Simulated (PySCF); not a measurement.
# CH₆O₃Si: NMR shifts at several levels of theory, part 2 of 2

PySCF 2.14.0. Atoms count from 0. The steps go on from the part before.

**8. Shielding tensors: OPBE/pcSseg-2**

What the job is given:

```
{"job": {"kind": "nmr", "xc": "OPBE", "basis": "pcSseg-2", "pop": false}, "charge": 0, "multiplicity": 1}
C      1.772227    -0.007076     0.126481
O      0.596812     0.733618    -0.061220
Si    -0.866545     0.142960    -0.529322
O     -1.028259    -1.292000     0.287251
O     -2.015190     1.260192    -0.149328
H      1.565347    -1.016140     0.521346
H      2.415991     0.521539     0.846552
H      2.334774    -0.109688    -0.818454
H     -0.999036    -0.064990    -1.991036
H     -1.784106    -1.840355     0.060346
H     -1.953702     1.646353     0.730027
```

With the program's defaults for keys left out, this is: GIAO OPBE/pcSseg-2 NMR shielding, non-relativistic, gas phase.

Standard output:

```text
coarse grid: 9688 points
cycle   1  E = -556.6889603617  dE =  5.882e-01  |g| = 1.228e+00  |ddm| = 2.355e+00
cycle   2  E = -555.8371055562  dE =  8.519e-01  |g| = 2.386e+00  |ddm| = 2.501e+00
cycle   3  E = -556.9555772800  dE = -1.118e+00  |g| = 1.387e-01  |ddm| = 2.026e+00
cycle   4  E = -556.9583604282  dE = -2.783e-03  |g| = 9.265e-02  |ddm| = 1.557e-01
cycle   5  E = -556.9597943839  dE = -1.434e-03  |g| = 3.443e-02  |ddm| = 5.722e-02
cycle   6  E = -556.9600020454  dE = -2.077e-04  |g| = 8.034e-03  |ddm| = 2.263e-02
cycle   7  E = -556.9600150340  dE = -1.299e-05  |g| = 2.826e-03  |ddm| = 6.903e-03
cycle   8  E = -556.9600168020  dE = -1.768e-06  |g| = 6.061e-04  |ddm| = 2.106e-03
final grid: 88992 points
cycle   9  E = -556.9592928670  dE = -2.269e-04  |g| = 2.494e-02  |ddm| = 4.508e-02
cycle  10  E = -556.9590446689  dE =  2.482e-04  |g| = 4.473e-02  |ddm| = 3.305e-02
cycle  11  E = -556.9593927149  dE = -3.480e-04  |g| = 2.765e-03  |ddm| = 2.287e-02
cycle  12  E = -556.9593937150  dE = -1.000e-06  |g| = 1.480e-03  |ddm| = 2.544e-03
cycle  13  E = -556.9593941614  dE = -4.464e-07  |g| = 2.931e-04  |ddm| = 9.687e-04
cycle  14  E = -556.9593941739  dE = -1.248e-08  |g| = 1.179e-04  |ddm| = 1.854e-04
cycle  15  E = -556.9593941766  dE = -2.700e-09  |g| = 1.182e-05  |ddm| = 6.245e-05
cycle  16  E = -556.9593941766  dE = -2.524e-11  |g| = 3.365e-06  |ddm| = 1.325e-05
converged SCF energy = -556.9593941766

GIAO shielding tensors (ppm)
atom      isotropic    diamagn.    paramagn.     s11        s22        s33       span
  0 C      130.490     241.753    -111.264    101.889    104.974    184.606     82.717
  1 O      291.548     393.620    -102.072    241.046    296.700    336.899     95.852
  2 Si     402.611     878.071    -475.460    380.920    400.699    426.214     45.294
  3 O      259.005     388.099    -129.094    219.387    252.101    305.526     86.139
  4 O      264.645     385.447    -120.802    224.111    252.832    316.992     92.881
  5 H       27.213      29.900      -2.687     22.664     26.294     32.682     10.018
  6 H       27.669      28.087      -0.418     23.720     25.398     33.890     10.170
  7 H       27.603      28.216      -0.612     23.639     25.116     34.055     10.415
  8 H       26.326      29.413      -3.086     23.313     23.683     31.983      8.670
  9 H       29.616      31.251      -1.635     23.087     23.935     41.826     18.739
 10 H       29.634      32.162      -2.528     22.627     24.708     41.566     18.939
```

It took 42 s on 1 thread of Arm Neoverse V1, shared host; peak memory 0.82 GiB.

This run: δ C0 53.9, O3 67.4, O1 37.7, Si2 -47.1, H8 4.87, H5 3.70 ppm (means over like atoms).

**9. Nuclear shieldings: KT2/pcSseg-2**

The job, as its differences from that of step 8:

```diff
@@ -1,2 +1,2 @@
-{"job": {"kind": "nmr", "xc": "OPBE", "basis": "pcSseg-2", "pop": false}, "charge": 0, "multiplicity": 1}
+{"job": {"kind": "nmr", "xc": "KT2", "basis": "pcSseg-2", "pop": false}, "charge": 0, "multiplicity": 1}
 C      1.772227    -0.007076     0.126481
```

Level: GIAO KT2/pcSseg-2 NMR shielding, non-relativistic, gas phase.

Standard output:

```text
coarse grid: 9688 points
cycle   1  E = -563.2018818474  dE =  6.815e-01  |g| = 1.370e+00  |ddm| = 2.269e+00
cycle   2  E = -562.0023007118  dE =  1.200e+00  |g| = 2.753e+00  |ddm| = 2.823e+00
cycle   3  E = -563.5324660630  dE = -1.530e+00  |g| = 1.613e-01  |ddm| = 2.355e+00
cycle   4  E = -563.5362307799  dE = -3.765e-03  |g| = 1.144e-01  |ddm| = 1.976e-01
cycle   5  E = -563.5384020870  dE = -2.171e-03  |g| = 4.275e-02  |ddm| = 7.663e-02
cycle   6  E = -563.5387314535  dE = -3.294e-04  |g| = 8.651e-03  |ddm| = 2.914e-02
cycle   7  E = -563.5387470664  dE = -1.561e-05  |g| = 3.223e-03  |ddm| = 7.820e-03
cycle   8  E = -563.5387493872  dE = -2.321e-06  |g| = 6.970e-04  |ddm| = 2.565e-03
final grid: 88992 points
cycle   9  E = -563.5674656558  dE = -4.002e-04  |g| = 1.402e-02  |ddm| = 6.006e-02
cycle  10  E = -563.5674286595  dE =  3.700e-05  |g| = 1.824e-02  |ddm| = 1.680e-02
cycle  11  E = -563.5674837608  dE = -5.510e-05  |g| = 4.901e-03  |ddm| = 1.293e-02
cycle  12  E = -563.5674876752  dE = -3.914e-06  |g| = 1.217e-03  |ddm| = 3.073e-03
cycle  13  E = -563.5674879600  dE = -2.848e-07  |g| = 2.892e-04  |ddm| = 7.578e-04
cycle  14  E = -563.5674879686  dE = -8.614e-09  |g| = 1.731e-04  |ddm| = 2.235e-04
cycle  15  E = -563.5674879746  dE = -5.934e-09  |g| = 1.864e-05  |ddm| = 1.028e-04
cycle  16  E = -563.5674879746  dE = -8.026e-11  |g| = 3.982e-06  |ddm| = 1.917e-05
converged SCF energy = -563.5674879746

GIAO shielding tensors (ppm)
atom      isotropic    diamagn.    paramagn.     s11        s22        s33       span
  0 C      128.297     238.071    -109.775     99.015    102.205    183.670     84.655
  1 O      282.189     392.377    -110.188    227.376    287.240    331.950    104.574
  2 Si     401.093     878.770    -477.678    378.571    398.854    425.853     47.281
  3 O      247.787     387.940    -140.153    202.466    242.205    298.690     96.223
  4 O      254.745     384.210    -129.465    211.375    242.514    310.347     98.972
  5 H       27.085      29.669      -2.585     22.567     26.066     32.620     10.053
  6 H       27.549      28.174      -0.625     23.689     25.270     33.688      9.999
  7 H       27.485      28.268      -0.784     23.529     24.985     33.940     10.411
  8 H       26.177      28.700      -2.523     23.141     23.513     31.875      8.734
  9 H       29.462      31.345      -1.883     23.219     23.845     41.322     18.104
 10 H       29.560      31.998      -2.438     22.757     24.660     41.262     18.506
```

Run time: 42 s. Hardware: 1 thread of Arm Neoverse V1, shared host; peak memory 0.82 GiB.

This run: δ C0 54.0, O3 73.1, O1 42.2, Si2 -50.1, H8 5.00, H5 3.80 ppm (means over like atoms).

**10. Nuclear shieldings: KT3/pcSseg-2**

The job, as its differences from that of step 9:

```diff
@@ -1,2 +1,2 @@
-{"job": {"kind": "nmr", "xc": "KT2", "basis": "pcSseg-2", "pop": false}, "charge": 0, "multiplicity": 1}
+{"job": {"kind": "nmr", "xc": "KT3", "basis": "pcSseg-2", "pop": false}, "charge": 0, "multiplicity": 1}
 C      1.772227    -0.007076     0.126481
```

Method: GIAO KT3/pcSseg-2 NMR shielding, non-relativistic, gas phase.

Standard output:

```text
coarse grid: 9688 points
cycle   1  E = -562.6629797920  dE =  6.594e-01  |g| = 1.375e+00  |ddm| = 2.286e+00
cycle   2  E = -561.4585656247  dE =  1.204e+00  |g| = 2.745e+00  |ddm| = 3.011e+00
cycle   3  E = -562.9978594181  dE = -1.539e+00  |g| = 1.550e-01  |ddm| = 2.545e+00
cycle   4  E = -563.0013066894  dE = -3.447e-03  |g| = 1.101e-01  |ddm| = 2.007e-01
cycle   5  E = -563.0033828186  dE = -2.076e-03  |g| = 4.070e-02  |ddm| = 7.283e-02
cycle   6  E = -563.0036804615  dE = -2.976e-04  |g| = 8.662e-03  |ddm| = 2.727e-02
cycle   7  E = -563.0036956682  dE = -1.521e-05  |g| = 3.267e-03  |ddm| = 7.772e-03
cycle   8  E = -563.0036981294  dE = -2.461e-06  |g| = 5.930e-04  |ddm| = 2.551e-03
final grid: 88992 points
cycle   9  E = -563.0275890799  dE = -3.899e-04  |g| = 2.022e-02  |ddm| = 5.366e-02
cycle  10  E = -563.0274553253  dE =  1.338e-04  |g| = 3.313e-02  |ddm| = 2.613e-02
cycle  11  E = -563.0276410448  dE = -1.857e-04  |g| = 4.015e-03  |ddm| = 1.901e-02
cycle  12  E = -563.0276434049  dE = -2.360e-06  |g| = 1.101e-03  |ddm| = 2.700e-03
cycle  13  E = -563.0276436139  dE = -2.091e-07  |g| = 3.522e-04  |ddm| = 7.855e-04
cycle  14  E = -563.0276436343  dE = -2.041e-08  |g| = 8.296e-05  |ddm| = 2.288e-04
cycle  15  E = -563.0276436360  dE = -1.651e-09  |g| = 6.970e-06  |ddm| = 7.935e-05
cycle  16  E = -563.0276436360  dE = -5.002e-12  |g| = 3.683e-06  |ddm| = 6.505e-06
converged SCF energy = -563.0276436360

GIAO shielding tensors (ppm)
atom      isotropic    diamagn.    paramagn.     s11        s22        s33       span
  0 C      127.549     238.191    -110.642     98.998    101.945    181.706     82.708
  1 O      285.117     393.388    -108.271    235.598    288.655    331.097     95.500
  2 Si     411.971     878.417    -466.446    391.006    409.623    435.283     44.277
  3 O      254.356     387.949    -133.593    214.029    247.237    301.803     87.774
  4 O      260.750     384.604    -123.854    220.591    247.148    314.510     93.919
  5 H       27.321      29.862      -2.541     22.850     26.333     32.781      9.931
  6 H       27.767      28.220      -0.453     23.916     25.511     33.873      9.957
  7 H       27.705      28.343      -0.638     23.803     25.221     34.090     10.286
  8 H       26.603      29.239      -2.636     23.585     23.951     32.272      8.687
  9 H       29.770      31.484      -1.714     23.423     24.158     41.730     18.307
 10 H       29.818      32.319      -2.502     22.947     24.940     41.566     18.620
```

Wall time 42 s (1 thread of Arm Neoverse V1, shared host); peak memory 0.82 GiB.

Key values: δ C0 53.8, O3 66.2, O1 38.7, Si2 -53.7, H8 4.75, H5 3.76 ppm (means over like atoms).

**11. Nuclear shieldings: B97-D/pcSseg-2**

The job, as its differences from that of step 10:

```diff
@@ -1,2 +1,2 @@
-{"job": {"kind": "nmr", "xc": "KT3", "basis": "pcSseg-2", "pop": false}, "charge": 0, "multiplicity": 1}
+{"job": {"kind": "nmr", "xc": "B97-D", "basis": "pcSseg-2", "pop": false}, "charge": 0, "multiplicity": 1}
 C      1.772227    -0.007076     0.126481
```

Level: GIAO B97-D/pcSseg-2 NMR shielding, non-relativistic, gas phase.

Standard output:

```text
coarse grid: 9688 points
cycle   1  E = -556.6474966175  dE =  6.452e-01  |g| = 1.384e+00  |ddm| = 2.338e+00
cycle   2  E = -555.4787356394  dE =  1.169e+00  |g| = 2.765e+00  |ddm| = 2.805e+00
cycle   3  E = -556.9754306803  dE = -1.497e+00  |g| = 1.636e-01  |ddm| = 2.346e+00
cycle   4  E = -556.9793395057  dE = -3.909e-03  |g| = 1.142e-01  |ddm| = 1.889e-01
cycle   5  E = -556.9814877976  dE = -2.148e-03  |g| = 4.082e-02  |ddm| = 7.127e-02
cycle   6  E = -556.9817778629  dE = -2.901e-04  |g| = 8.709e-03  |ddm| = 2.649e-02
cycle   7  E = -556.9817928158  dE = -1.495e-05  |g| = 3.451e-03  |ddm| = 7.454e-03
cycle   8  E = -556.9817954856  dE = -2.670e-06  |g| = 5.380e-04  |ddm| = 2.463e-03
final grid: 88992 points
cycle   9  E = -556.9835922812  dE = -1.514e-04  |g| = 7.066e-03  |ddm| = 3.512e-02
cycle  10  E = -556.9835878854  dE =  4.396e-06  |g| = 7.221e-03  |ddm| = 5.132e-03
cycle  11  E = -556.9835947013  dE = -6.816e-06  |g| = 3.176e-03  |ddm| = 4.546e-03
cycle  12  E = -556.9835963659  dE = -1.665e-06  |g| = 3.529e-04  |ddm| = 1.475e-03
cycle  13  E = -556.9835963864  dE = -2.048e-08  |g| = 1.559e-04  |ddm| = 2.531e-04
cycle  14  E = -556.9835963901  dE = -3.701e-09  |g| = 5.840e-05  |ddm| = 9.177e-05
cycle  15  E = -556.9835963908  dE = -6.489e-10  |g| = 8.861e-06  |ddm| = 3.871e-05
converged SCF energy = -556.9835963908

GIAO shielding tensors (ppm)
atom      isotropic    diamagn.    paramagn.     s11        s22        s33       span
  0 C      124.692     239.140    -114.447     95.973     98.922    179.182     83.208
  1 O      287.974     394.009    -106.035    236.973    292.648    334.300     97.327
  2 Si     397.310     876.941    -479.631    376.361    394.588    420.981     44.620
  3 O      256.301     388.025    -131.725    217.581    248.261    303.060     85.480
  4 O      262.183     385.073    -122.890    221.705    248.430    316.415     94.710
  5 H       27.316      29.699      -2.382     22.871     26.324     32.754      9.883
  6 H       27.761      28.411      -0.649     23.912     25.530     33.842      9.930
  7 H       27.709      28.438      -0.729     23.817     25.232     34.077     10.260
  8 H       26.612      29.300      -2.688     23.603     23.977     32.256      8.654
  9 H       29.766      31.570      -1.804     23.345     24.144     41.808     18.462
 10 H       29.809      32.274      -2.464     22.911     24.952     41.565     18.654
```

Run time: 41 s. Hardware: 1 thread of Arm Neoverse V1, shared host; peak memory 0.82 GiB.

In short: δ C0 54.3, O3 66.0, O1 37.2, Si2 -60.8, H8 4.78, H5 3.80 ppm (means over like atoms).

**12. Shielding tensors: B3LYP/pcSseg-2**

The job, as its differences from that of step 11:

```diff
@@ -1,2 +1,2 @@
-{"job": {"kind": "nmr", "xc": "B97-D", "basis": "pcSseg-2", "pop": false}, "charge": 0, "multiplicity": 1}
+{"job": {"kind": "nmr", "xc": "B3LYP", "basis": "pcSseg-2", "pop": false}, "charge": 0, "multiplicity": 1}
 C      1.772227    -0.007076     0.126481
```

Method: GIAO B3LYP/pcSseg-2 NMR shielding, non-relativistic, gas phase.

Standard output:

```text
coarse grid: 9688 points
cycle   1  E = -556.9306593460  dE =  6.034e-01  |g| = 1.249e+00  |ddm| = 2.299e+00
cycle   2  E = -556.4255639293  dE =  5.051e-01  |g| = 2.062e+00  |ddm| = 1.794e+00
cycle   3  E = -557.1928647675  dE = -7.673e-01  |g| = 9.610e-02  |ddm| = 1.295e+00
cycle   4  E = -557.1942521421  dE = -1.387e-03  |g| = 5.009e-02  |ddm| = 7.762e-02
cycle   5  E = -557.1946287085  dE = -3.766e-04  |g| = 1.984e-02  |ddm| = 2.999e-02
cycle   6  E = -557.1946920519  dE = -6.334e-05  |g| = 2.933e-03  |ddm| = 9.639e-03
cycle   7  E = -557.1946938059  dE = -1.754e-06  |g| = 9.454e-04  |ddm| = 2.244e-03
final grid: 88992 points
cycle   8  E = -557.1885407363  dE = -6.935e-05  |g| = 4.850e-03  |ddm| = 2.304e-02
cycle   9  E = -557.1885392956  dE =  1.441e-06  |g| = 5.315e-03  |ddm| = 5.428e-03
cycle  10  E = -557.1885456142  dE = -6.319e-06  |g| = 5.333e-04  |ddm| = 2.972e-03
cycle  11  E = -557.1885456462  dE = -3.208e-08  |g| = 3.232e-04  |ddm| = 4.481e-04
cycle  12  E = -557.1885456635  dE = -1.727e-08  |g| = 8.704e-05  |ddm| = 2.019e-04
cycle  13  E = -557.1885456648  dE = -1.263e-09  |g| = 1.308e-05  |ddm| = 5.585e-05
cycle  14  E = -557.1885456648  dE = -2.933e-11  |g| = 3.305e-06  |ddm| = 1.016e-05
converged SCF energy = -557.1885456648

GIAO shielding tensors (ppm)
atom      isotropic    diamagn.    paramagn.     s11        s22        s33       span
  0 C      125.717     236.065    -110.348     97.306    100.160    179.685     82.379
  1 O      291.483     393.431    -101.948    238.930    296.221    339.299    100.369
  2 Si     386.127     875.345    -489.218    367.628    381.969    408.784     41.157
  3 O      256.495     388.041    -131.547    217.870    247.554    304.060     86.190
  4 O      261.983     385.047    -123.065    220.098    247.711    318.139     98.041
  5 H       27.395      29.399      -2.004     22.911     26.540     32.735      9.824
  6 H       27.782      28.547      -0.765     23.863     25.589     33.893     10.029
  7 H       27.781      28.524      -0.743     23.848     25.360     34.135     10.287
  8 H       26.705      29.063      -2.358     23.668     24.054     32.392      8.724
  9 H       29.660      31.457      -1.797     23.056     23.957     41.968     18.912
 10 H       29.692      32.136      -2.444     22.674     24.765     41.637     18.963
```

Wall time 31 s (1 thread of Arm Neoverse V1, shared host); peak memory 1 GiB.

In short: δ C0 53.5, O3 66.6, O1 34.4, Si2 -61.5, H8 4.68, H5 3.74 ppm (means over like atoms).

**13. Comparing the runs: NMR shifts**

Shifts (ppm), means over like atoms, with basis size and wall time:

```csv
run,C0,H8,H5,H9,O3,O1,Si2,functions,time
HF/pcSseg-2,48.4,4.14,3.46,2.08,43.7,1.9,-59.6,271,18 s
LDA/pcSseg-2,54.5,5.24,3.86,1.92,85.8,50.3,-51.4,271,35 s
PBE/pcSseg-2,54.6,5.00,3.81,1.64,75.2,44.2,-54.4,271,41 s
BLYP/pcSseg-2,54.8,4.89,3.85,1.60,73.6,45.1,-64.2,271,41 s
BP86/pcSseg-2,54.8,5.00,3.80,1.63,73.0,42.0,-56.0,271,41 s
OPBE/pcSseg-2,53.9,4.87,3.70,1.57,67.4,37.7,-47.1,271,42 s
KT2/pcSseg-2,54.0,5.00,3.80,1.67,73.1,42.2,-50.1,271,42 s
KT3/pcSseg-2,53.8,4.75,3.76,1.56,66.2,38.7,-53.7,271,42 s
B97-D/pcSseg-2,54.3,4.78,3.80,1.61,66.0,37.2,-60.8,271,41 s
B3LYP/pcSseg-2,53.5,4.68,3.74,1.71,66.6,34.4,-61.5,271,31 s
```

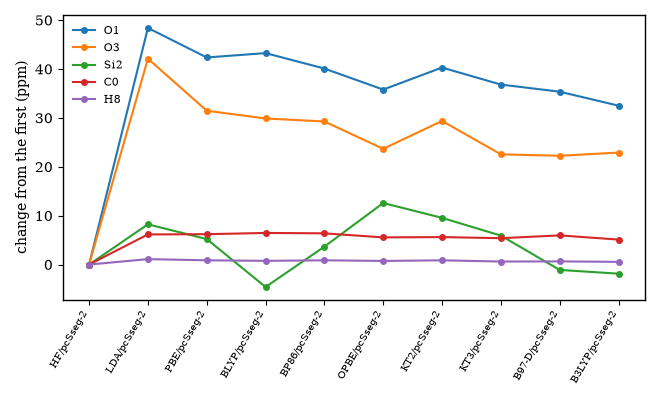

How five of the tabulated atoms move from run to run.

**14. What came out**

This closing draws on all 2 parts.

```
                                                             quantity                 value
                                                          point group                    C1
                                 rotational constants (main isotopes)  6.43, 3.06, 2.30 GHz
                                 13C shifts against TMS (HF/pcSseg-2)              48.4 ppm
 1H shifts against TMS (HF/pcSseg-2, means over atoms taken as alike)  4.14, 3.46, 2.08 ppm
17O shifts against H2O (HF/pcSseg-2, means over atoms taken as alike)         43.7, 1.9 ppm
                                29Si shifts against TMS (HF/pcSseg-2)             -59.6 ppm
                                             range of the shift of O1       1.9 to 50.3 ppm
```

What this shows: Single values in the summary come from the first run of each kind that ended normally (HF/pcSseg-2), which need not be the best level. The optimisation took 25 steps and gained 0.229 eV; among the close pairs (by a distance rule), Si2–H8 changed most, from 1.433 to 1.482 Å. At HF/pcSseg-2: The widest tensor belongs to O1: span 91 ppm, with a paramagnetic part of -70 ppm. In ppm, O1 moves most: its shift spreads over 48.4 ppm, from 1.9 (HF/pcSseg-2) to 50.3 (LDA/pcSseg-2).
